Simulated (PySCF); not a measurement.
Frequency calculation, with input and output: BH₃S

- system: BH₃S
- method: RKS PBE0-D4/def2-TZVP, density fitting (PySCF 2.14.0)

The geometry comes from this level: PBE0-D4/def2-TZVP.

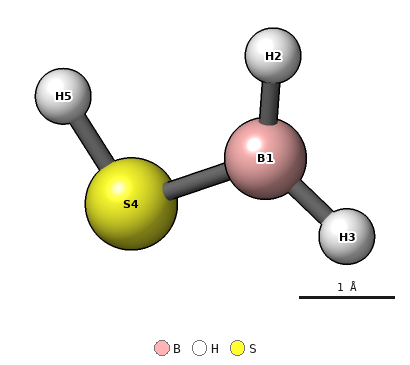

*The structure as given in the input (ball-and-stick view, seen at a tilt; atoms are numbered from 1 in the order of the input).*

## Results in brief

| quantity | value |
| --- | --- |
| outcome | converged |
| total energy | −11556.5528 eV |
| hardware | 4 threads of AMD EPYC, 23 GiB of memory available, shared host |
| wall time | 17 s (CPU time 60 s) |
| peak memory | 1.2 GiB |

## Input file
```python
import json, numpy as np
from pyscf import gto, scf, dft, mp, cc
EV, BOHR = 27.211386245988, 0.529177210903
mol = gto.M(atom="""
B -0.578668 0.303365 0.627374
H -0.375338 -0.703725 1.228387
H -1.577668 0.492512 0.005806
S 0.600217 1.616227 0.605092
H 1.551578 1.065113 1.378641
""", basis="def2-tzvp", charge=0, spin=0, max_memory=7225, verbose=0)
def mean_field(mol, dm=None):
    mf = dft.RKS(mol, xc="pbe0").density_fit()
    mf.conv_tol = 1e-9; mf.grids.level = 4
    mf.kernel(dm0=dm)
    if not mf.converged: mf = mf.newton().run(mf.mo_coeff, mf.mo_occ)
    assert mf.converged
    return mf
def d4(mol):
    from pyscf.dispersion.dftd4 import DFTD4Dispersion
    real = gto.M(atom=[(mol.atom_pure_symbol(i), mol.atom_coord(i)) for i in range(5)], unit='B', charge=mol.charge, spin=None, basis='def2-svp', verbose=0)
    r = DFTD4Dispersion(real, xc="pbe0", atm=True).get_dispersion(grad=True); return r["energy"], r["gradient"]
def energy_and_gradient(mol, dm=None):
    mf = mean_field(mol, dm); e, g = d4(mol)
    return mf, (mf.e_tot + e) * EV, (mf.nuc_grad_method().kernel()[:5] + g) * EV / BOHR
out = {}
from pyscf.hessian import thermo
mf = mean_field(mol); n = mol.natm; h = mf.Hessian().kernel(); x0 = mol.atom_coords()
for i in range(n):
    for a in range(3):
        g = []
        for s in (1, -1):
            x = x0.copy(); x[i, a] += s * 0.005; g.append(d4(mol.set_geom_(x, unit='B', inplace=False))[1])
        h[i, :, a, :] += (g[0] - g[1]) / 0.01
for i in range(n): h[i, i] -= h[i].sum(0)  # translational sum rule: the analytic Hessian lacks the grid's response
w = thermo.harmonic_analysis(mol, h, imaginary_freq=False)['freq_wavenumber']; r = w[w > 0] * 1.239842e-4; T = [298.15, 498.15, 698.15, 898.15]
print("Vibrations: " + " ".join(f"{a:.2f}" for a in w) + f" cm⁻¹, zero-point energy {r.sum() / 2:.6f} eV")
A = [r.sum() / 2 + 8.617333e-5 * t * np.log(1 - np.exp(-r / 8.617333e-5 / t)).sum() for t in T]
out.update(energy=(mf.e_tot + d4(mol)[0]) * EV, converged=True, hessian=(h.transpose(0, 2, 1, 3).reshape(3 * n, -1) * EV / BOHR**2).round(5).tolist(), temperatures=T, free_energy=A)
out['s2'] = mf.spin_square()[0]; out['nelec'] = mol.nelec
print(f"Total energy {out['energy']:.6f} eV, <S^2> {out['s2']:.4f}")
json.dump(out, open("out.json", "w"), default=float)
```

Launched with:
```bash
OMP_NUM_THREADS=4 python run.py
```

## Output
```
Vibrations: 661.22 667.41 830.97 943.54 965.86 1197.18 2611.00 2696.71 2719.16 cm⁻¹, zero-point energy 0.824064 eV
Total energy -11556.552780 eV, <S^2> 0.0000
```

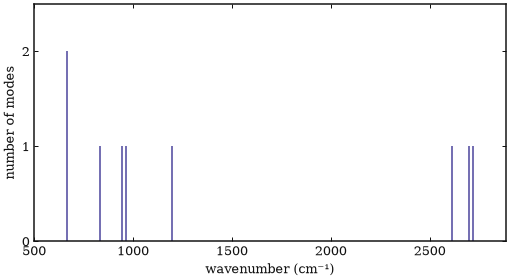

*Harmonic vibrational wavenumbers from the force constants; neighbouring modes closer than 9 cm⁻¹ are counted in one stick.*

9 modes from 661 to 2719 cm⁻¹, none imaginary.
